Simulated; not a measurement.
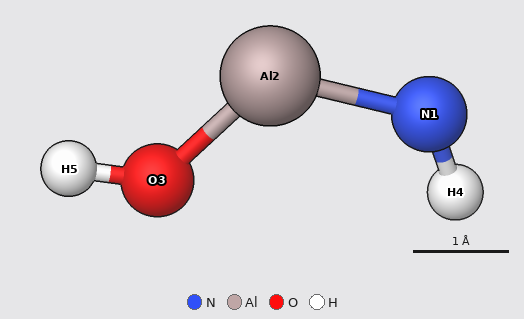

Figure 1. The structure as given in the input (ball-and-stick view, seen at a tilt; atoms are numbered from 1 in the order of the input). Sticks mark near contacts. Bond lengths as drawn: Al–N 1.77 Å, Al–O 1.71 Å, H–N 1.01 Å and H–O 0.96 Å.

**Run report: AlNH$_{2}$O, geometry relaxation**

System: AlNH$_{2}$O.
Method: r2SCAN/def2-SVP, RKS.

Figures and captions count atoms from 1; the log counts them from 0 in places.

The program's output:
```
The last accepted step is kept in runs//last_step.txt (removed where the run ends without a failure and the disk answers)
Functional definition: r2SCAN
  name "r2SCAN"
  parameter k0 = 0.174
  parameter k1 = 0.065
  parameter a1 = 4.9479
  exchange = r2scan_x(k0 = k0, k1 = k1, a1 = a1)
  correlation = r2scan_c
624 factors; their error is unknown
mean field evaluation 1: about -10137.8401 eV, gradient 9.1e1 eV
mean field evaluation 2: about -10022.6559 eV, gradient 1.7e2 eV
mean field evaluation 4: about -10145.1166 eV, gradient 6.5e1 eV
mean field evaluation 8: about -10154.2899 eV, gradient 2.8e1 eV
mean field evaluation 16: about -10156.9953 eV, gradient 1.9e-3 eV
mean field evaluation 32: about -10156.7042 eV, gradient 2.6e0 eV
mean field -10156.99525808 eV, -373.2626910757 hartree, gradient 9.0e-6 eV, S^2 0.000000; 4 other end points of the search recorded, 0 dependent functions left out
the calculation of the forces begins
reference -10156.99526785 eV, -373.2626914348 hartree; 15, 15 occupied and 41, 41 virtual orbitals, 624 factors
relax step   1: F+E_penalty+E_count = -10156.99525808 eV  Δ(F+E_penalty+E_count) = +0.000e0 eV  max|allowed force component| = 2.662e0 eV/Å  Δτ_max = 0.0000 Å  (125 SCF iters, accepted)
these checks for a lower state are left out or cut short: starts, cluster_reference, orbital_swaps, neighbouring_geometries, increment
624 factors; their error is unknown
mean field -10157.64541469 eV, -373.2865838904 hartree, gradient 1.9e-5 eV, S^2 0.000000; 0 other end points of the search recorded, 0 dependent functions left out
[... from here on the field's lines of each further geometry are left out, up to the last ...]
relax step   2: F+E_penalty+E_count = -10157.64541469 eV  Δ(F+E_penalty+E_count) = -6.502e-1 eV  max|allowed force component| = 2.189e0 eV/Å  Δτ_max = 0.1800 Å  (36 SCF iters, accepted)
relax step   3: F+E_penalty+E_count = -10158.17162837 eV  Δ(F+E_penalty+E_count) = -5.262e-1 eV  max|allowed force component| = 1.577e0 eV/Å  Δτ_max = 0.1947 Å  (35 SCF iters, accepted)
relax step   4: F+E_penalty+E_count = -10158.40374272 eV  Δ(F+E_penalty+E_count) = -2.321e-1 eV  max|allowed force component| = 1.220e0 eV/Å  Δτ_max = 0.2000 Å  (35 SCF iters, accepted)
relax step   5: F+E_penalty+E_count = -10158.56425992 eV  Δ(F+E_penalty+E_count) = -1.605e-1 eV  max|allowed force component| = 8.233e-1 eV/Å  Δτ_max = 0.1953 Å  (34 SCF iters, accepted)
relax step   6: F+E_penalty+E_count = -10158.61653364 eV  Δ(F+E_penalty+E_count) = -5.227e-2 eV  max|allowed force component| = 1.588e0 eV/Å  Δτ_max = 0.1963 Å  (34 SCF iters, accepted)
relax step   7: F+E_penalty+E_count = -10158.67867662 eV  Δ(F+E_penalty+E_count) = -6.214e-2 eV  max|allowed force component| = 1.043e0 eV/Å  Δτ_max = 0.0372 Å  (28 SCF iters, accepted)
relax step   8: F+E_penalty+E_count = -10158.74354626 eV  Δ(F+E_penalty+E_count) = -6.487e-2 eV  max|allowed force component| = 3.290e-1 eV/Å  Δτ_max = 0.1026 Å  (28 SCF iters, accepted)
relax step   9: F+E_penalty+E_count = -10158.75682910 eV  Δ(F+E_penalty+E_count) = -1.328e-2 eV  max|allowed force component| = 2.854e-1 eV/Å  Δτ_max = 0.0795 Å  (29 SCF iters, accepted)
relax step  10: F+E_penalty+E_count = -10158.76122979 eV  Δ(F+E_penalty+E_count) = -4.401e-3 eV  max|allowed force component| = 5.559e-2 eV/Å  Δτ_max = 0.0462 Å  (29 SCF iters, accepted)
relax step  11: F+E_penalty+E_count = -10158.76181304 eV  Δ(F+E_penalty+E_count) = -5.833e-4 eV  max|allowed force component| = 3.456e-2 eV/Å  Δτ_max = 0.0119 Å  (28 SCF iters, accepted)
relax step  12: F+E_penalty+E_count = -10158.76242699 eV  Δ(F+E_penalty+E_count) = -6.139e-4 eV  max|allowed force component| = 3.737e-2 eV/Å  Δτ_max = 0.0292 Å  (28 SCF iters, accepted)
relax step  13: F+E_penalty+E_count = -10158.76259651 eV  Δ(F+E_penalty+E_count) = -1.695e-4 eV  max|allowed force component| = 2.986e-2 eV/Å  Δτ_max = 0.0104 Å  (28 SCF iters, accepted)
relax step  14: F+E_penalty+E_count = -10158.76265590 eV  Δ(F+E_penalty+E_count) = -5.940e-5 eV  max|allowed force component| = 1.526e-2 eV/Å  Δτ_max = 0.0029 Å  (29 SCF iters, accepted)
relax step  15: F+E_penalty+E_count = -10158.76274467 eV  Δ(F+E_penalty+E_count) = -8.876e-5 eV  max|allowed force component| = 2.627e-2 eV/Å  Δτ_max = 0.0064 Å  (28 SCF iters, accepted)
relax step  16: F+E_penalty+E_count = -10158.76286690 eV  Δ(F+E_penalty+E_count) = -1.222e-4 eV  max|allowed force component| = 2.671e-2 eV/Å  Δτ_max = 0.0073 Å  (28 SCF iters, accepted)
relax step  17: F+E_penalty+E_count = -10158.76304310 eV  Δ(F+E_penalty+E_count) = -1.762e-4 eV  max|allowed force component| = 3.435e-2 eV/Å  Δτ_max = 0.0086 Å  (28 SCF iters, accepted)
relax step  18: F+E_penalty+E_count = -10158.76329032 eV  Δ(F+E_penalty+E_count) = -2.472e-4 eV  max|allowed force component| = 3.697e-2 eV/Å  Δτ_max = 0.0102 Å  (28 SCF iters, accepted)
relax step  19: F+E_penalty+E_count = -10158.76362541 eV  Δ(F+E_penalty+E_count) = -3.351e-4 eV  max|allowed force component| = 4.205e-2 eV/Å  Δτ_max = 0.0116 Å  (28 SCF iters, accepted)
relax step  20: F+E_penalty+E_count = -10158.76405636 eV  Δ(F+E_penalty+E_count) = -4.310e-4 eV  max|allowed force component| = 4.388e-2 eV/Å  Δτ_max = 0.0130 Å  (28 SCF iters, accepted)
relax step  21: F+E_penalty+E_count = -10158.76457876 eV  Δ(F+E_penalty+E_count) = -5.224e-4 eV  max|allowed force component| = 4.537e-2 eV/Å  Δτ_max = 0.0138 Å  (28 SCF iters, accepted)
relax step  22: F+E_penalty+E_count = -10158.76517214 eV  Δ(F+E_penalty+E_count) = -5.934e-4 eV  max|allowed force component| = 4.544e-2 eV/Å  Δτ_max = 0.0142 Å  (28 SCF iters, accepted)
relax step  23: F+E_penalty+E_count = -10158.76580759 eV  Δ(F+E_penalty+E_count) = -6.355e-4 eV  max|allowed force component| = 4.462e-2 eV/Å  Δτ_max = 0.0139 Å  (28 SCF iters, accepted)
relax step  24: F+E_penalty+E_count = -10158.76645073 eV  Δ(F+E_penalty+E_count) = -6.431e-4 eV  max|allowed force component| = 4.433e-2 eV/Å  Δτ_max = 0.0134 Å  (28 SCF iters, accepted)
relax step  25: F+E_penalty+E_count = -10158.67057407 eV  Δ(F+E_penalty+E_count) = +9.588e-2 eV  max|allowed force component| = 1.715e0 eV/Å  Δτ_max = 0.1950 Å  (35 SCF iters, rejected (line search))
relax step  26: F+E_penalty+E_count = -10158.76874627 eV  Δ(F+E_penalty+E_count) = -2.296e-3 eV  max|allowed force component| = 9.334e-2 eV/Å  Δτ_max = 0.0635 Å  (28 SCF iters, accepted)
relax step  27: F+E_penalty+E_count = -10158.76624348 eV  Δ(F+E_penalty+E_count) = +2.503e-3 eV  max|allowed force component| = 3.700e-1 eV/Å  Δτ_max = 0.0739 Å  (29 SCF iters, rejected (line search))
relax step  28: F+E_penalty+E_count = -10158.77060443 eV  Δ(F+E_penalty+E_count) = -1.858e-3 eV  max|allowed force component| = 5.052e-2 eV/Å  Δτ_max = 0.0364 Å  (29 SCF iters, accepted)
relax step  29: F+E_penalty+E_count = -10158.77072648 eV  Δ(F+E_penalty+E_count) = -1.220e-4 eV  max|allowed force component| = 1.423e-1 eV/Å  Δτ_max = 0.0395 Å  (29 SCF iters, accepted)
relax step  30: F+E_penalty+E_count = -10158.76930675 eV  Δ(F+E_penalty+E_count) = +1.420e-3 eV  max|allowed force component| = 1.987e-1 eV/Å  Δτ_max = 0.0382 Å  (28 SCF iters, rejected (line search))
relax step  31: F+E_penalty+E_count = -10158.77145996 eV  Δ(F+E_penalty+E_count) = -7.335e-4 eV  max|allowed force component| = 7.011e-3 eV/Å  Δτ_max = 0.0180 Å  (28 SCF iters, accepted)
the calculation of the forces begins
reference -10158.77150730 eV, -373.3279670307 hartree; 15, 15 occupied and 41, 41 virtual orbitals, 624 factors
relax step  32: F+E_penalty+E_count = -10158.77149780 eV  Δ(F+E_penalty+E_count) = -3.784e-5 eV  max|allowed force component| = 6.601e-3 eV/Å  Δτ_max = 0.0054 Å  (29 SCF iters, accepted)
```

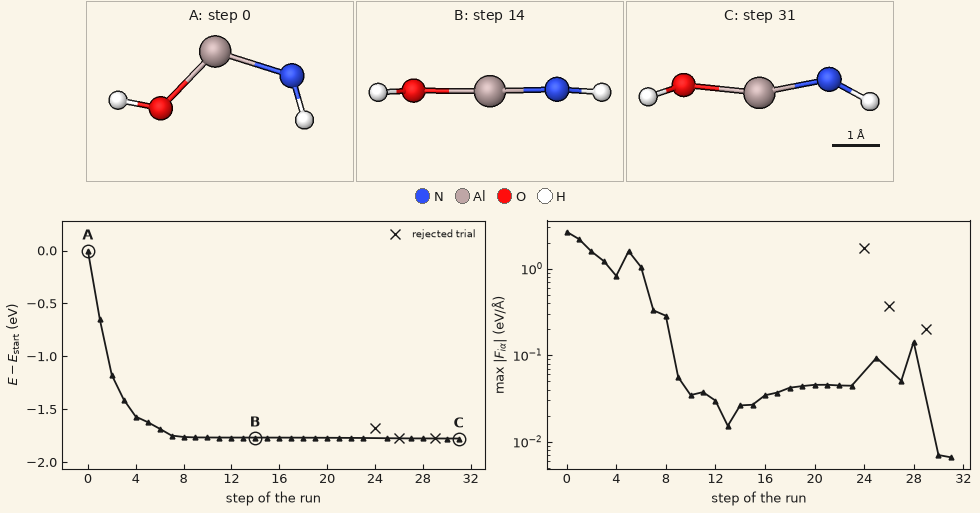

Figure 2. Frames of the relaxation (ball-and-stick view, seen at a tilt) above the curves, on which the letters mark them (the first geometry is step 0 here and step 1 in the log).

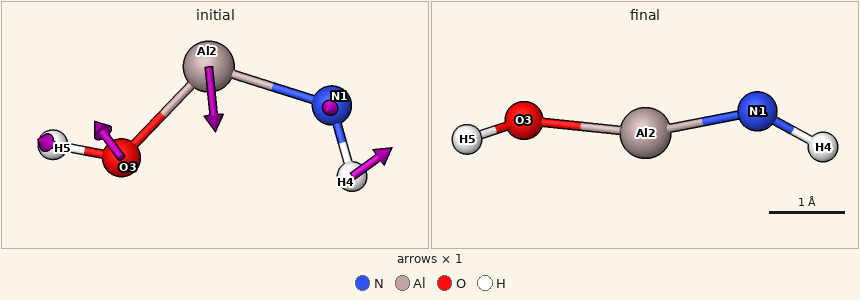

Figure 3. Before (left) and after (right) the relaxation, at one scale (ball-and-stick view, seen at a tilt). The pink arrows give the displacements, at true length. Al2 moves most after the best rigid fit: 0.91 Å. By element the largest moves are Al 0.91 Å, O 0.74 Å, H 0.68 Å, N 0.27 Å. Among the contacts that change: N1–Al2 1.769 → 1.669 Å, Al2–O3 1.705 → 1.686 Å, N1–H4 1.009 → 1.017 Å, O3–H5 0.956 → 0.960 Å. Among the angles that change: N1–Al2–O3 116.1° → 160.6°, Al2–O3–H5 122.8° → 130.1°, Al2–N1–H4 124.1° → 130.8°. The energy falls by 1.776 eV in 31 geometry steps. Largest force component: 2.7 eV/Å at the start, 0.0066 eV/Å at the end. The line search rejected the trial steps at points 24, 26, 29 (counted from 0) and went back. (Atoms are counted from 1 in the order of the input.)

```
624 factors; their error is unknown
mean field -10158.77149780 eV, -373.3279666814 hartree, gradient 2.2e-5 eV, S^2 0.000000; 1 other end points of the search recorded, 0 dependent functions left out
the calculation of the forces begins
reference -10158.77150730 eV, -373.3279670307 hartree; 15, 15 occupied and 41, 41 virtual orbitals, 624 factors
Total energy: -10158.77150730 eV, -373.3279670307 hartree
Atom 0 at    -1.038961     0.275049    -0.548609 Å, force     0.002680    -0.006601     0.002189 eV/Å
Atom 1 at     0.234571    -0.372826     0.314598 Å, force    -0.005329     0.002688    -0.003527 eV/Å
Atom 2 at     1.472601    -0.526312     1.449134 Å, force     0.003049     0.005061    -0.002504 eV/Å
Atom 3 at    -1.600952    -0.117976    -1.299790 Å, force     0.001104     0.002759     0.001168 eV/Å
Atom 4 at     2.369540    -0.183635     1.435368 Å, force    -0.001505    -0.003908     0.002674 eV/Å
Dipole moment:     0.581845    -0.224853     0.070623 e Å
```

Trajectory as extended XYZ (Å, eV, eV/Å), 20 of the 32 frames kept, from step=1 to step=32:
```
5
Properties=species:S:1:pos:R:3:forces:R:3 step=1 energy=-10156.99526
N    -0.9239    0.2402   -0.7608    0.6275   2.6625  -0.9528
Al    0.5952    0.6013    0.0707   -2.1839  -1.9995  -0.4319
O     1.1941   -0.6185    1.1012    0.7402   0.6639   0.1535
H    -1.4343   -0.6236   -0.6572    0.3258  -0.9993   0.7337
H     2.0057   -0.5251    1.5968    0.4903  -0.3276   0.4975
5
Properties=species:S:1:pos:R:3:forces:R:3 step=3 energy=-10158.17163
N    -1.0059    0.3934   -0.8946   -0.0764   0.3226  -0.2174
Al    0.3879    0.2909    0.0919   -0.0645  -1.5769   0.7704
O     1.3406   -0.6329    1.2069   -0.1544   1.0168  -0.6280
H    -1.4511   -0.5364   -0.7136    0.2179   0.2885  -0.0031
H     2.1652   -0.4407    1.6601    0.0774  -0.0510   0.0781
5
Properties=species:S:1:pos:R:3:forces:R:3 step=4 energy=-10158.40374
N    -0.9886    0.4290   -0.9013    0.4881  -0.0897   0.3731
Al    0.3410    0.1070    0.1552   -1.2198  -0.2894  -0.6675
O     1.3827   -0.6278    1.2325    0.7596   0.2714   0.3689
H    -1.5061   -0.4726   -0.7834    0.0089   0.2671  -0.1319
H     2.2079   -0.3613    1.6477   -0.0369  -0.1594   0.0575
5
Properties=species:S:1:pos:R:3:forces:R:3 step=6 energy=-10158.61653
N    -0.9227    0.4227   -0.8538   -0.5797  -1.5880   0.4296
Al    0.2214   -0.2445    0.2568    0.0983   0.2016  -0.0398
O     1.5150   -0.5942    1.3049   -0.2306   0.3098  -0.3139
H    -1.7084   -0.2940   -1.0116    1.0774   1.2028   0.1033
H     2.3315   -0.2157    1.6544   -0.3654  -0.1263  -0.1793
5
Properties=species:S:1:pos:R:3:forces:R:3 step=8 energy=-10158.74355
N    -0.8964    0.3254   -0.7831   -0.0859  -0.1454   0.0172
Al    0.2187   -0.3167    0.2940    0.1565  -0.0830   0.1469
O     1.5248   -0.5926    1.3156   -0.3290  -0.0487  -0.1894
H    -1.7307   -0.1812   -1.0890    0.0470   0.1495  -0.0454
H     2.3205   -0.1605    1.6132    0.2114   0.1276   0.0707
5
Properties=species:S:1:pos:R:3:forces:R:3 step=9 energy=-10158.75683
N    -0.8878    0.2872   -0.7547   -0.2309  -0.2087  -0.0510
Al    0.2082   -0.3782    0.3219    0.0129   0.0384  -0.0181
O     1.5358   -0.5885    1.3247   -0.0730  -0.0259  -0.0281
H    -1.7481   -0.1202   -1.1368    0.2854   0.1653   0.1125
H     2.3287   -0.1260    1.5957    0.0056   0.0310  -0.0153
5
Properties=species:S:1:pos:R:3:forces:R:3 step=11 energy=-10158.76181
N    -0.8857    0.2545   -0.7315   -0.0346   0.0108  -0.0262
Al    0.2089   -0.4018    0.3349    0.0276  -0.0174   0.0184
O     1.5388   -0.6025    1.3389   -0.0304  -0.0260   0.0021
H    -1.7442   -0.0790   -1.1605    0.0262   0.0066   0.0154
H     2.3191   -0.0968    1.5689    0.0111   0.0259  -0.0097
5
Properties=species:S:1:pos:R:3:forces:R:3 step=12 energy=-10158.76243
N    -0.8840    0.2569   -0.7204   -0.0287   0.0180  -0.0232
Al    0.2079   -0.4097    0.3414    0.0341  -0.0358   0.0241
O     1.5368   -0.6167    1.3513    0.0217   0.0373   0.0067
H    -1.7336   -0.0746   -1.1673    0.0102   0.0053   0.0065
H     2.3098   -0.0816    1.5458   -0.0374  -0.0247  -0.0141
5
Properties=species:S:1:pos:R:3:forces:R:3 step=14 energy=-10158.76266
N    -0.8826    0.2591   -0.7151    0.0079  -0.0033   0.0136
Al    0.2062   -0.4214    0.3442   -0.0015   0.0031  -0.0153
O     1.5354   -0.6179    1.3564   -0.0022   0.0093   0.0050
H    -1.7283   -0.0705   -1.1702    0.0003  -0.0018   0.0002
H     2.3061   -0.0750    1.5353   -0.0044  -0.0072  -0.0037
5
Properties=species:S:1:pos:R:3:forces:R:3 step=16 energy=-10158.76287
N    -0.8893    0.2640   -0.7042    0.0156  -0.0080   0.0243
Al    0.2063   -0.4230    0.3447   -0.0085   0.0091  -0.0267
O     1.5316   -0.6153    1.3632   -0.0189   0.0010   0.0038
H    -1.7208   -0.0740   -1.1792   -0.0001  -0.0032  -0.0008
H     2.3090   -0.0774    1.5263    0.0119   0.0010  -0.0006
5
Properties=species:S:1:pos:R:3:forces:R:3 step=17 energy=-10158.76304
N    -0.8939    0.2667   -0.6974    0.0195  -0.0086   0.0293
Al    0.2064   -0.4233    0.3449   -0.0139   0.0110  -0.0344
O     1.5293   -0.6135    1.3670   -0.0168   0.0018   0.0081
H    -1.7160   -0.0763   -1.1849   -0.0020  -0.0043  -0.0022
H     2.3111   -0.0793    1.5211    0.0133   0.0001  -0.0007
5
Properties=species:S:1:pos:R:3:forces:R:3 step=19 energy=-10158.76362
N    -0.9061    0.2725   -0.6801    0.0172  -0.0106   0.0323
Al    0.2065   -0.4237    0.3453   -0.0126   0.0130  -0.0420
O     1.5237   -0.6086    1.3764   -0.0158   0.0070   0.0130
H    -1.7040   -0.0814   -1.1994    0.0015  -0.0043  -0.0002
H     2.3166   -0.0845    1.5085    0.0098  -0.0050  -0.0030
5
Properties=species:S:1:pos:R:3:forces:R:3 step=21 energy=-10158.76458
N    -0.9221    0.2782   -0.6594    0.0092  -0.0105   0.0295
Al    0.2072   -0.4225    0.3451   -0.0060   0.0126  -0.0454
O     1.5170   -0.6018    1.3873   -0.0095   0.0140   0.0191
H    -1.6888   -0.0873   -1.2165    0.0049  -0.0035   0.0025
H     2.3235   -0.0923    1.4942    0.0014  -0.0126  -0.0057
5
Properties=species:S:1:pos:R:3:forces:R:3 step=22 energy=-10158.76517
N    -0.9310    0.2805   -0.6486    0.0028  -0.0102   0.0253
Al    0.2078   -0.4212    0.3447   -0.0014   0.0116  -0.0454
O     1.5135   -0.5976    1.3928   -0.0056   0.0170   0.0219
H    -1.6807   -0.0903   -1.2253    0.0076  -0.0023   0.0052
H     2.3272   -0.0970    1.4872   -0.0034  -0.0160  -0.0069
5
Properties=species:S:1:pos:R:3:forces:R:3 step=24 energy=-10158.76645
N    -0.9490    0.2837   -0.6283   -0.0061  -0.0085   0.0183
Al    0.2095   -0.4173    0.3428    0.0063   0.0099  -0.0443
O     1.5065   -0.5886    1.4031    0.0018   0.0200   0.0262
H    -1.6649   -0.0959   -1.2415    0.0093  -0.0012   0.0080
H     2.3346   -0.1077    1.4746   -0.0113  -0.0203  -0.0082
5
Properties=species:S:1:pos:R:3:forces:R:3 step=25 energy=-10158.67057 accepted=F
N    -1.0836    0.3002   -0.4881   -0.8403  -0.9456  -1.6867
Al    0.2346   -0.3796    0.3141   -0.1115   0.1353  -0.0244
O     1.4541   -0.5134    1.4786    1.4913   0.4427  -0.1369
H    -1.5605   -0.1364   -1.3510    0.9327   0.8584   1.7154
H     2.3922   -0.1965    1.3972   -1.4722  -0.4908   0.1326
5
Properties=species:S:1:pos:R:3:forces:R:3 step=27 energy=-10158.76624 accepted=F
N    -1.0545    0.2960   -0.5461   -0.1299  -0.2389  -0.2552
Al    0.2248   -0.3569    0.3198   -0.0499   0.0407  -0.0709
O     1.4743   -0.5264    1.4375    0.3346   0.1287   0.0256
H    -1.5907   -0.1428   -1.3063    0.2151   0.1942   0.3239
H     2.3830   -0.1957    1.4458   -0.3700  -0.1247  -0.0234
5
Properties=species:S:1:pos:R:3:forces:R:3 step=29 energy=-10158.77073
N    -1.0462    0.2758   -0.5407   -0.0596  -0.0864  -0.1127
Al    0.2290   -0.3749    0.3222   -0.0255   0.0290  -0.0409
O     1.4720   -0.5233    1.4521    0.1129   0.0366   0.0073
H    -1.5911   -0.1179   -1.3097    0.0899   0.0643   0.1423
H     2.3731   -0.1855    1.4269   -0.1177  -0.0435   0.0039
5
Properties=species:S:1:pos:R:3:forces:R:3 step=30 energy=-10158.76931 accepted=F
N    -1.0362    0.2861   -0.5556    0.1190  -0.0428   0.1032
Al    0.2524   -0.3602    0.2958   -0.1987   0.0180  -0.0728
O     1.4695   -0.5358    1.4484   -0.0192   0.0024  -0.0023
H    -1.6103   -0.1317   -1.2835   -0.0048   0.0020  -0.0500
H     2.3614   -0.1841    1.4456    0.1036   0.0204   0.0218
5
Properties=species:S:1:pos:R:3:forces:R:3 step=32 energy=-10158.77150
N    -1.0390    0.2750   -0.5486    0.0027  -0.0066   0.0022
Al    0.2346   -0.3728    0.3146   -0.0053   0.0027  -0.0035
O     1.4726   -0.5263    1.4491    0.0030   0.0051  -0.0025
H    -1.6010   -0.1180   -1.2998    0.0011   0.0028   0.0012
H     2.3695   -0.1836    1.4354   -0.0015  -0.0039   0.0027
```

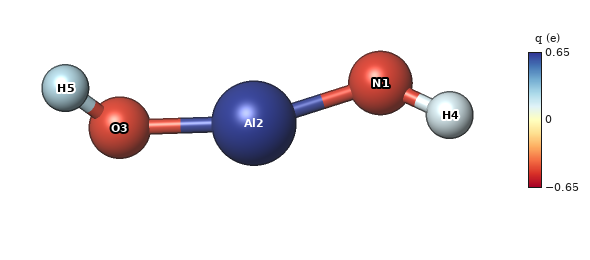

Figure 4. Mulliken charges, as the colour of each atom (ball-and-stick view, seen at a tilt; atoms are numbered from 1 in the order of the input). By element: N −0.49, Al +0.62, O −0.48 and H +0.13 to +0.21 e.

This output came from the following input.

Input file:
```yaml
crystal:
  periodic: [false, false, false]
  atoms:
    - {symbol: N, position_ang: [-0.923900, 0.240200, -0.760800]}
    - {symbol: Al, position_ang: [0.595200, 0.601300, 0.070700]}
    - {symbol: O, position_ang: [1.194100, -0.618500, 1.101200]}
    - {symbol: H, position_ang: [-1.434300, -0.623600, -0.657200]}
    - {symbol: H, position_ang: [2.005700, -0.525100, 1.596800]}
basis:
  gaussian:
    orbitals: def2-SVP
hamiltonian:
  xc: {name: r2SCAN}
relax: {}
```

Run as:
```bash
dft run job.yaml --threads 1 --pin off --max-ram 3480MiB --events-out events.jsonl --progress --plain --runs-dir runs
```

Results in brief:

```csv
quantity,value
outcome,converged
total energy,−373.327967 hartree
basis functions,56
largest force,0.007 eV/Å
SCF solution under orbital rotations,stable
dipole moment,3.02 D
hardware,"1 thread of Arm Neoverse V1, 24 GiB of memory available, shared host"
wall time,87 s
peak memory,0.14 GiB
```
